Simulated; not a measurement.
**Run report: ZnH₄SO, molecular dynamics (part 1 of 5)**

- system: ZnH₄SO
- method: RKS r2SCANh/def2-SVP

It belongs to a series of runs on one base structure; here: dynamics from the highest image of the converged band. Figures and captions count atoms from 1; the log counts them from 0 in places.

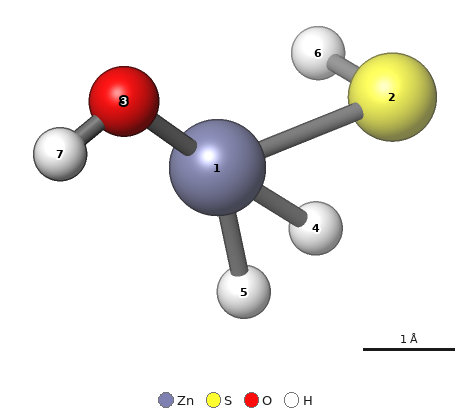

Figure 1. The starting structure (ball-and-stick view, seen at a tilt; atoms are numbered from 1 in the order of the input). Sticks mark near contacts.

**Input**
```yaml
crystal:
  periodic: [false, false, false]
  atoms:
    - { symbol: Zn, position_ang: [0.079001, 0.368431, -0.332387] }
    - { symbol: S, position_ang: [0.752943, -1.605946, 0.937467] }
    - { symbol: O, position_ang: [-0.141349, 0.711431, -2.062646] }
    - { symbol: H, position_ang: [0.309742, -0.059783, 1.413172] }
    - { symbol: H, position_ang: [-0.030457, 0.97697, 1.261066] }
    - { symbol: H, position_ang: [-0.535733, -2.002179, 1.022316] }
    - { symbol: H, position_ang: [-0.434247, 1.611076, -2.238986] }
basis:
  gaussian: { orbitals: def2-SVP }
hamiltonian:
  xc: r2scanh
md:
  timestep: 0.5
  n_steps: 200
  ensemble: nve
  temperature: 100.0
  initial_velocities: maxwell_boltzmann
  seed: 11601
```

Machine: 2 threads of Intel Xeon (Sapphire Rapids), 16 GiB of memory available, shared host.

Launch command:
```bash
dft run input.yaml --threads 2 --pin off --max-ram 3072MiB --backend cpu --events-out ev --progress --plain --runs-dir out
```

**Output**
```
Engine: dft, x86_64-unknown-linux-gnu
Functional definition: r2SCANh
  parameter a = 0.1
  parameter k0 = 0.174
  parameter k1 = 0.065
  parameter a1 = 4.9479
  exchange = (1 - a)*r2scan_x(k0 = k0, k1 = k1, a1 = a1) + a*exact_x
  correlation = r2scan_c
853 factors; integrals over basis functions are off by at most 2.3e-4 eV
mean field evaluation 1: about -61345.1279 eV, gradient 6.2e1 eV
mean field evaluation 2: about -61285.5152 eV, gradient 1.7e2 eV
mean field evaluation 4: about -61351.5157 eV, gradient 1.6e1 eV
mean field evaluation 8: about -61351.9060 eV, gradient 5.5e-1 eV
mean field evaluation 16: about -61351.9067 eV, gradient 5.1e-5 eV
mean field -61351.90674436 eV, -2254.6409870391 hartree, gradient 5.1e-5 eV, S^2 0.000000; 0 other end points of the search recorded, 0 dependent functions left out
the calculation of the forces begins
reference -61351.90675681 eV, -2254.6409874966 hartree; 29, 29 occupied and 54, 54 virtual orbitals, 853 factors
md step     0: t =     0.00 fs  T =   100.0 K  F+E_penalty+E_count = -61351.90674436 eV  E_kin = 0.064630 eV  conserved = -61351.84211436 eV  (27 SCF iters)
these checks for a lower state are left out or cut short: starts, cluster_reference, orbital_swaps, neighbouring_geometries, increment
853 factors; integrals over basis functions are off by at most 2.3e-4 eV
mean field -61351.90637198 eV, -2254.6409733545 hartree, gradient 8.6e-6 eV, S^2 0.000000; 0 other end points of the search recorded, 0 dependent functions left out
the calculation of the forces begins
reference -61351.90638442 eV, -2254.6409738117 hartree; 29, 29 occupied and 54, 54 virtual orbitals, 853 factors
md step     1: t =     0.50 fs  T =    99.4 K  F+E_penalty+E_count = -61351.90637198 eV  E_kin = 0.064264 eV  conserved = -61351.84210802 eV  (24 SCF iters)
[... from here on the SCF iterations and repeated set-up lines of each step are left out, up to the last step ...]
md step     2: t =     1.00 fs  T =    97.9 K  F+E_penalty+E_count = -61351.90535125 eV  E_kin = 0.063254 eV  conserved = -61351.84209696 eV  (25 SCF iters)
md step     3: t =     1.50 fs  T =    95.6 K  F+E_penalty+E_count = -61351.90384562 eV  E_kin = 0.061759 eV  conserved = -61351.84208615 eV  (25 SCF iters)
md step     4: t =     2.00 fs  T =    92.7 K  F+E_penalty+E_count = -61351.90201904 eV  E_kin = 0.059939 eV  conserved = -61351.84207983 eV  (24 SCF iters)
md step     5: t =     2.50 fs  T =    89.6 K  F+E_penalty+E_count = -61351.89997178 eV  E_kin = 0.057893 eV  conserved = -61351.84207911 eV  (24 SCF iters)
md step     6: t =     3.00 fs  T =    86.1 K  F+E_penalty+E_count = -61351.89772305 eV  E_kin = 0.055642 eV  conserved = -61351.84208150 eV  (24 SCF iters)
md step     7: t =     3.50 fs  T =    82.3 K  F+E_penalty+E_count = -61351.89524853 eV  E_kin = 0.053166 eV  conserved = -61351.84208252 eV  (24 SCF iters)
md step     8: t =     4.00 fs  T =    78.1 K  F+E_penalty+E_count = -61351.89254693 eV  E_kin = 0.050468 eV  conserved = -61351.84207845 eV  (24 SCF iters)
md step     9: t =     4.50 fs  T =    73.7 K  F+E_penalty+E_count = -61351.88969501 eV  E_kin = 0.047626 eV  conserved = -61351.84206873 eV  (23 SCF iters)
md step    10: t =     5.00 fs  T =    69.3 K  F+E_penalty+E_count = -61351.88685699 eV  E_kin = 0.044801 eV  conserved = -61351.84205568 eV  (24 SCF iters)
md step    11: t =     5.50 fs  T =    65.3 K  F+E_penalty+E_count = -61351.88424537 eV  E_kin = 0.042201 eV  conserved = -61351.84204392 eV  (24 SCF iters)
md step    12: t =     6.00 fs  T =    61.9 K  F+E_penalty+E_count = -61351.88205053 eV  E_kin = 0.040013 eV  conserved = -61351.84203760 eV  (25 SCF iters)
md step    13: t =     6.50 fs  T =    59.3 K  F+E_penalty+E_count = -61351.88037433 eV  E_kin = 0.038336 eV  conserved = -61351.84203882 eV  (24 SCF iters)
md step    14: t =     7.00 fs  T =    57.5 K  F+E_penalty+E_count = -61351.87919686 eV  E_kin = 0.037150 eV  conserved = -61351.84204667 eV  (24 SCF iters)
md step    15: t =     7.50 fs  T =    56.2 K  F+E_penalty+E_count = -61351.87839086 eV  E_kin = 0.036333 eV  conserved = -61351.84205764 eV  (24 SCF iters)
md step    16: t =     8.00 fs  T =    55.3 K  F+E_penalty+E_count = -61351.87777816 eV  E_kin = 0.035711 eV  conserved = -61351.84206688 eV  (24 SCF iters)
md step    17: t =     8.50 fs  T =    54.4 K  F+E_penalty+E_count = -61351.87720462 eV  E_kin = 0.035134 eV  conserved = -61351.84207084 eV  (25 SCF iters)
md step    18: t =     9.00 fs  T =    53.4 K  F+E_penalty+E_count = -61351.87659819 eV  E_kin = 0.034530 eV  conserved = -61351.84206845 eV  (25 SCF iters)
md step    19: t =     9.50 fs  T =    52.5 K  F+E_penalty+E_count = -61351.87598397 eV  E_kin = 0.033922 eV  conserved = -61351.84206233 eV  (25 SCF iters)
md step    20: t =    10.00 fs  T =    51.7 K  F+E_penalty+E_count = -61351.87544624 eV  E_kin = 0.033389 eV  conserved = -61351.84205703 eV  (25 SCF iters)
md step    21: t =    10.50 fs  T =    51.1 K  F+E_penalty+E_count = -61351.87505949 eV  E_kin = 0.033003 eV  conserved = -61351.84205653 eV  (25 SCF iters)
md step    22: t =    11.00 fs  T =    50.7 K  F+E_penalty+E_count = -61351.87482814 eV  E_kin = 0.032766 eV  conserved = -61351.84206184 eV  (28 SCF iters)
md step    23: t =    11.50 fs  T =    50.4 K  F+E_penalty+E_count = -61351.87467144 eV  E_kin = 0.032601 eV  conserved = -61351.84207039 eV  (26 SCF iters)
md step    24: t =    12.00 fs  T =    50.1 K  F+E_penalty+E_count = -61351.87446301 eV  E_kin = 0.032386 eV  conserved = -61351.84207727 eV  (26 SCF iters)
md step    25: t =    12.50 fs  T =    49.6 K  F+E_penalty+E_count = -61351.87410292 eV  E_kin = 0.032024 eV  conserved = -61351.84207848 eV  (26 SCF iters)
md step    26: t =    13.00 fs  T =    48.7 K  F+E_penalty+E_count = -61351.87357954 eV  E_kin = 0.031507 eV  conserved = -61351.84207272 eV  (26 SCF iters)
md step    27: t =    13.50 fs  T =    47.9 K  F+E_penalty+E_count = -61351.87298877 eV  E_kin = 0.030927 eV  conserved = -61351.84206203 eV  (26 SCF iters)
md step    28: t =    14.00 fs  T =    47.1 K  F+E_penalty+E_count = -61351.87250201 eV  E_kin = 0.030451 eV  conserved = -61351.84205061 eV  (24 SCF iters)
md step    29: t =    14.50 fs  T =    46.8 K  F+E_penalty+E_count = -61351.87230045 eV  E_kin = 0.030258 eV  conserved = -61351.84204274 eV  (26 SCF iters)
md step    30: t =    15.00 fs  T =    47.1 K  F+E_penalty+E_count = -61351.87250819 eV  E_kin = 0.030467 eV  conserved = -61351.84204086 eV  (25 SCF iters)
md step    31: t =    15.50 fs  T =    48.1 K  F+E_penalty+E_count = -61351.87315402 eV  E_kin = 0.031109 eV  conserved = -61351.84204456 eV  (25 SCF iters)
md step    32: t =    16.00 fs  T =    49.7 K  F+E_penalty+E_count = -61351.87417836 eV  E_kin = 0.032128 eV  conserved = -61351.84205073 eV  (25 SCF iters)
md step    33: t =    16.50 fs  T =    51.7 K  F+E_penalty+E_count = -61351.87548154 eV  E_kin = 0.033426 eV  conserved = -61351.84205515 eV  (25 SCF iters)
md step    34: t =    17.00 fs  T =    54.1 K  F+E_penalty+E_count = -61351.87699087 eV  E_kin = 0.034936 eV  conserved = -61351.84205443 eV  (25 SCF iters)
md step    35: t =    17.50 fs  T =    56.7 K  F+E_penalty+E_count = -61351.87871387 eV  E_kin = 0.036666 eV  conserved = -61351.84204793 eV  (25 SCF iters)
md step    36: t =    18.00 fs  T =    59.9 K  F+E_penalty+E_count = -61351.88074870 eV  E_kin = 0.038710 eV  conserved = -61351.84203856 eV  (25 SCF iters)
md step    37: t =    18.50 fs  T =    63.8 K  F+E_penalty+E_count = -61351.88324173 eV  E_kin = 0.041211 eV  conserved = -61351.84203110 eV  (25 SCF iters)
md step    38: t =    19.00 fs  T =    68.5 K  F+E_penalty+E_count = -61351.88631223 eV  E_kin = 0.044282 eV  conserved = -61351.84203036 eV  (25 SCF iters)
md step    39: t =    19.50 fs  T =    74.2 K  F+E_penalty+E_count = -61351.88998147 eV  E_kin = 0.047943 eV  conserved = -61351.84203830 eV  (24 SCF iters)
md step    40: t =    20.00 fs  T =    80.6 K  F+E_penalty+E_count = -61351.89414529 eV  E_kin = 0.052092 eV  conserved = -61351.84205316 eV  (25 SCF iters)
md step    41: t =    20.50 fs  T =    87.5 K  F+E_penalty+E_count = -61351.89860301 eV  E_kin = 0.056532 eV  conserved = -61351.84207085 eV  (30 SCF iters)
md step    42: t =    21.00 fs  T =    94.4 K  F+E_penalty+E_count = -61351.90312272 eV  E_kin = 0.061035 eV  conserved = -61351.84208768 eV  (30 SCF iters)
md step    43: t =    21.50 fs  T =   101.2 K  F+E_penalty+E_count = -61351.90750381 eV  E_kin = 0.065402 eV  conserved = -61351.84210192 eV  (30 SCF iters)
md step    44: t =    22.00 fs  T =   107.5 K  F+E_penalty+E_count = -61351.91160828 eV  E_kin = 0.069494 eV  conserved = -61351.84211418 eV  (28 SCF iters)
md step    45: t =    22.50 fs  T =   113.3 K  F+E_penalty+E_count = -61351.91535691 eV  E_kin = 0.073231 eV  conserved = -61351.84212551 eV  (30 SCF iters)
md step    46: t =    23.00 fs  T =   118.5 K  F+E_penalty+E_count = -61351.91871736 eV  E_kin = 0.076583 eV  conserved = -61351.84213434 eV  (29 SCF iters)
md step    47: t =    23.50 fs  T =   123.1 K  F+E_penalty+E_count = -61351.92172497 eV  E_kin = 0.079590 eV  conserved = -61351.84213516 eV  (30 SCF iters)
md step    48: t =    24.00 fs  T =   127.6 K  F+E_penalty+E_count = -61351.92456086 eV  E_kin = 0.082442 eV  conserved = -61351.84211893 eV  (30 SCF iters)
md step    49: t =    24.50 fs  T =   132.4 K  F+E_penalty+E_count = -61351.92767423 eV  E_kin = 0.085596 eV  conserved = -61351.84207787 eV  (30 SCF iters)
md step    50: t =    25.00 fs  T =   139.0 K  F+E_penalty+E_count = -61351.93187734 eV  E_kin = 0.089864 eV  conserved = -61351.84201304 eV  (30 SCF iters)
md step    51: t =    25.50 fs  T =   149.1 K  F+E_penalty+E_count = -61351.93830374 eV  E_kin = 0.096363 eV  conserved = -61351.84194030 eV  (29 SCF iters)
md step    52: t =    26.00 fs  T =   164.4 K  F+E_penalty+E_count = -61351.94814805 eV  E_kin = 0.106259 eV  conserved = -61351.84188890 eV  (30 SCF iters)
md step    53: t =    26.50 fs  T =   186.2 K  F+E_penalty+E_count = -61351.96222311 eV  E_kin = 0.120335 eV  conserved = -61351.84188784 eV  (26 SCF iters)
md step    54: t =    27.00 fs  T =   214.4 K  F+E_penalty+E_count = -61351.98053216 eV  E_kin = 0.138584 eV  conserved = -61351.84194835 eV  (26 SCF iters)
md step    55: t =    27.50 fs  T =   247.7 K  F+E_penalty+E_count = -61352.00211478 eV  E_kin = 0.160061 eV  conserved = -61351.84205399 eV  (25 SCF iters)
md step    56: t =    28.00 fs  T =   283.4 K  F+E_penalty+E_count = -61352.02530621 eV  E_kin = 0.183139 eV  conserved = -61351.84216756 eV  (26 SCF iters)
md step    57: t =    28.50 fs  T =   318.8 K  F+E_penalty+E_count = -61352.04830950 eV  E_kin = 0.206061 eV  conserved = -61351.84224894 eV  (31 SCF iters)
md step    58: t =    29.00 fs  T =   352.1 K  F+E_penalty+E_count = -61352.06981488 eV  E_kin = 0.227542 eV  conserved = -61351.84227266 eV  (31 SCF iters)
md step    59: t =    29.50 fs  T =   382.4 K  F+E_penalty+E_count = -61352.08940986 eV  E_kin = 0.247176 eV  conserved = -61351.84223364 eV  (30 SCF iters)
md step    60: t =    30.00 fs  T =   410.8 K  F+E_penalty+E_count = -61352.10766979 eV  E_kin = 0.265524 eV  conserved = -61351.84214552 eV  (31 SCF iters)
md step    61: t =    30.50 fs  T =   439.3 K  F+E_penalty+E_count = -61352.12595140 eV  E_kin = 0.283917 eV  conserved = -61351.84203417 eV  (30 SCF iters)
md step    62: t =    31.00 fs  T =   470.5 K  F+E_penalty+E_count = -61352.14598515 eV  E_kin = 0.304053 eV  conserved = -61351.84193224 eV  (30 SCF iters)
md step    63: t =    31.50 fs  T =   506.7 K  F+E_penalty+E_count = -61352.16936317 eV  E_kin = 0.327490 eV  conserved = -61351.84187350 eV  (30 SCF iters)
md step    64: t =    32.00 fs  T =   549.5 K  F+E_penalty+E_count = -61352.19700621 eV  E_kin = 0.355116 eV  conserved = -61351.84189010 eV  (28 SCF iters)
md step    65: t =    32.50 fs  T =   598.3 K  F+E_penalty+E_count = -61352.22868180 eV  E_kin = 0.386677 eV  conserved = -61351.84200445 eV  (30 SCF iters)
md step    66: t =    33.00 fs  T =   650.6 K  F+E_penalty+E_count = -61352.26270093 eV  E_kin = 0.420486 eV  conserved = -61351.84221496 eV  (30 SCF iters)
md step    67: t =    33.50 fs  T =   701.8 K  F+E_penalty+E_count = -61352.29601947 eV  E_kin = 0.453546 eV  conserved = -61351.84247368 eV  (30 SCF iters)
md step    68: t =    34.00 fs  T =   746.4 K  F+E_penalty+E_count = -61352.32505629 eV  E_kin = 0.482385 eV  conserved = -61351.84267177 eV  (30 SCF iters)
md step    69: t =    34.50 fs  T =   780.9 K  F+E_penalty+E_count = -61352.34738823 eV  E_kin = 0.504723 eV  conserved = -61351.84266509 eV  (30 SCF iters)
md step    70: t =    35.00 fs  T =   806.8 K  F+E_penalty+E_count = -61352.36381679 eV  E_kin = 0.521435 eV  conserved = -61351.84238213 eV  (29 SCF iters)
md step    71: t =    35.50 fs  T =   831.2 K  F+E_penalty+E_count = -61352.37916981 eV  E_kin = 0.537207 eV  conserved = -61351.84196277 eV  (30 SCF iters)
md step    72: t =    36.00 fs  T =   863.8 K  F+E_penalty+E_count = -61352.39997789 eV  E_kin = 0.558242 eV  conserved = -61351.84173602 eV  (30 SCF iters)
md step    73: t =    36.50 fs  T =   909.3 K  F+E_penalty+E_count = -61352.42962969 eV  E_kin = 0.587703 eV  conserved = -61351.84192667 eV  (30 SCF iters)
md step    74: t =    37.00 fs  T =   963.6 K  F+E_penalty+E_count = -61352.46518889 eV  E_kin = 0.622787 eV  conserved = -61351.84240185 eV  (30 SCF iters)
md step    75: t =    37.50 fs  T =  1015.9 K  F+E_penalty+E_count = -61352.49935470 eV  E_kin = 0.656549 eV  conserved = -61351.84280607 eV  (30 SCF iters)
md step    76: t =    38.00 fs  T =  1056.5 K  F+E_penalty+E_count = -61352.52570981 eV  E_kin = 0.682813 eV  conserved = -61351.84289647 eV  (31 SCF iters)
md step    77: t =    38.50 fs  T =  1082.8 K  F+E_penalty+E_count = -61352.54249076 eV  E_kin = 0.699808 eV  conserved = -61351.84268242 eV  (30 SCF iters)
md step    78: t =    39.00 fs  T =  1099.1 K  F+E_penalty+E_count = -61352.55267507 eV  E_kin = 0.710350 eV  conserved = -61351.84232517 eV  (31 SCF iters)
md step    79: t =    39.50 fs  T =  1113.5 K  F+E_penalty+E_count = -61352.56162688 eV  E_kin = 0.719626 eV  conserved = -61351.84200059 eV  (30 SCF iters)
md step    80: t =    40.00 fs  T =  1133.4 K  F+E_penalty+E_count = -61352.57433853 eV  E_kin = 0.732506 eV  conserved = -61351.84183234 eV  (30 SCF iters)
md step    81: t =    40.50 fs  T =  1162.8 K  F+E_penalty+E_count = -61352.59339915 eV  E_kin = 0.751515 eV  conserved = -61351.84188370 eV  (30 SCF iters)
md step    82: t =    41.00 fs  T =  1200.4 K  F+E_penalty+E_count = -61352.61796916 eV  E_kin = 0.775817 eV  conserved = -61351.84215264 eV  (30 SCF iters)
md step    83: t =    41.50 fs  T =  1239.9 K  F+E_penalty+E_count = -61352.64387217 eV  E_kin = 0.801321 eV  conserved = -61351.84255120 eV  (28 SCF iters)
md step    84: t =    42.00 fs  T =  1272.1 K  F+E_penalty+E_count = -61352.66508069 eV  E_kin = 0.822187 eV  conserved = -61351.84289348 eV  (29 SCF iters)
md step    85: t =    42.50 fs  T =  1290.0 K  F+E_penalty+E_count = -61352.67669451 eV  E_kin = 0.833757 eV  conserved = -61351.84293795 eV  (30 SCF iters)
md step    86: t =    43.00 fs  T =  1293.6 K  F+E_penalty+E_count = -61352.67858239 eV  E_kin = 0.836034 eV  conserved = -61351.84254859 eV  (31 SCF iters)
md step    87: t =    43.50 fs  T =  1292.2 K  F+E_penalty+E_count = -61352.67708395 eV  E_kin = 0.835149 eV  conserved = -61351.84193526 eV  (30 SCF iters)
md step    88: t =    44.00 fs  T =  1299.7 K  F+E_penalty+E_count = -61352.68158429 eV  E_kin = 0.839984 eV  conserved = -61351.84160012 eV  (23 SCF iters)
md step    89: t =    44.50 fs  T =  1323.2 K  F+E_penalty+E_count = -61352.69706347 eV  E_kin = 0.855199 eV  conserved = -61351.84186480 eV  (23 SCF iters)
md step    90: t =    45.00 fs  T =  1357.0 K  F+E_penalty+E_count = -61352.71953455 eV  E_kin = 0.877054 eV  conserved = -61351.84248049 eV  (31 SCF iters)
md step    91: t =    45.50 fs  T =  1387.4 K  F+E_penalty+E_count = -61352.73961827 eV  E_kin = 0.896696 eV  conserved = -61351.84292195 eV  (31 SCF iters)
md step    92: t =    46.00 fs  T =  1403.9 K  F+E_penalty+E_count = -61352.75024241 eV  E_kin = 0.907321 eV  conserved = -61351.84292131 eV  (31 SCF iters)
md step    93: t =    46.50 fs  T =  1405.5 K  F+E_penalty+E_count = -61352.75093671 eV  E_kin = 0.908362 eV  conserved = -61351.84257438 eV  (31 SCF iters)
md step    94: t =    47.00 fs  T =  1399.6 K  F+E_penalty+E_count = -61352.74670945 eV  E_kin = 0.904579 eV  conserved = -61351.84213048 eV  (31 SCF iters)
md step    95: t =    47.50 fs  T =  1396.4 K  F+E_penalty+E_count = -61352.74430991 eV  E_kin = 0.902501 eV  conserved = -61351.84180844 eV  (25 SCF iters)
md step    96: t =    48.00 fs  T =  1403.4 K  F+E_penalty+E_count = -61352.74874198 eV  E_kin = 0.907011 eV  conserved = -61351.84173084 eV  (25 SCF iters)
md step    97: t =    48.50 fs  T =  1422.4 K  F+E_penalty+E_count = -61352.76122104 eV  E_kin = 0.919297 eV  conserved = -61351.84192452 eV  (25 SCF iters)
md step    98: t =    49.00 fs  T =  1448.8 K  F+E_penalty+E_count = -61352.77869538 eV  E_kin = 0.936365 eV  conserved = -61351.84233078 eV  (30 SCF iters)
md step    99: t =    49.50 fs  T =  1473.2 K  F+E_penalty+E_count = -61352.79490691 eV  E_kin = 0.952130 eV  conserved = -61351.84277701 eV  (31 SCF iters)
md step   100: t =    50.00 fs  T =  1485.7 K  F+E_penalty+E_count = -61352.80323033 eV  E_kin = 0.960240 eV  conserved = -61351.84299055 eV  (29 SCF iters)
md step   101: t =    50.50 fs  T =  1482.5 K  F+E_penalty+E_count = -61352.80088046 eV  E_kin = 0.958138 eV  conserved = -61351.84274231 eV  (29 SCF iters)
md step   102: t =    51.00 fs  T =  1469.9 K  F+E_penalty+E_count = -61352.79211641 eV  E_kin = 0.950000 eV  conserved = -61351.84211592 eV  (30 SCF iters)
md step   103: t =    51.50 fs  T =  1462.2 K  F+E_penalty+E_count = -61352.78663892 eV  E_kin = 0.945043 eV  conserved = -61351.84159577 eV  (28 SCF iters)
md step   104: t =    52.00 fs  T =  1470.7 K  F+E_penalty+E_count = -61352.79221886 eV  E_kin = 0.950538 eV  conserved = -61351.84168068 eV  (24 SCF iters)
md step   105: t =    52.50 fs  T =  1493.6 K  F+E_penalty+E_count = -61352.80759265 eV  E_kin = 0.965308 eV  conserved = -61351.84228416 eV  (31 SCF iters)
md step   106: t =    53.00 fs  T =  1517.6 K  F+E_penalty+E_count = -61352.82367549 eV  E_kin = 0.980824 eV  conserved = -61351.84285138 eV  (32 SCF iters)
md step   107: t =    53.50 fs  T =  1529.6 K  F+E_penalty+E_count = -61352.83158590 eV  E_kin = 0.988606 eV  conserved = -61351.84297940 eV  (32 SCF iters)
md step   108: t =    54.00 fs  T =  1525.9 K  F+E_penalty+E_count = -61352.82887916 eV  E_kin = 0.986194 eV  conserved = -61351.84268518 eV  (32 SCF iters)
md step   109: t =    54.50 fs  T =  1512.4 K  F+E_penalty+E_count = -61352.81966428 eV  E_kin = 0.977436 eV  conserved = -61351.84222807 eV  (32 SCF iters)
md step   110: t =    55.00 fs  T =  1499.3 K  F+E_penalty+E_count = -61352.81086108 eV  E_kin = 0.969004 eV  conserved = -61351.84185707 eV  (32 SCF iters)
md step   111: t =    55.50 fs  T =  1495.5 K  F+E_penalty+E_count = -61352.80824004 eV  E_kin = 0.966516 eV  conserved = -61351.84172374 eV  (32 SCF iters)
md step   112: t =    56.00 fs  T =  1504.0 K  F+E_penalty+E_count = -61352.81390939 eV  E_kin = 0.972033 eV  conserved = -61351.84187665 eV  (31 SCF iters)
```

The r2SCANh/def2-SVP dynamics run behind this (7 atoms in its input) took 7.5 min (wall time) on 2 threads of Intel Xeon Platinum 8488C (Sapphire Rapids). The machine was shared, so the time is rough. The program was a development build.
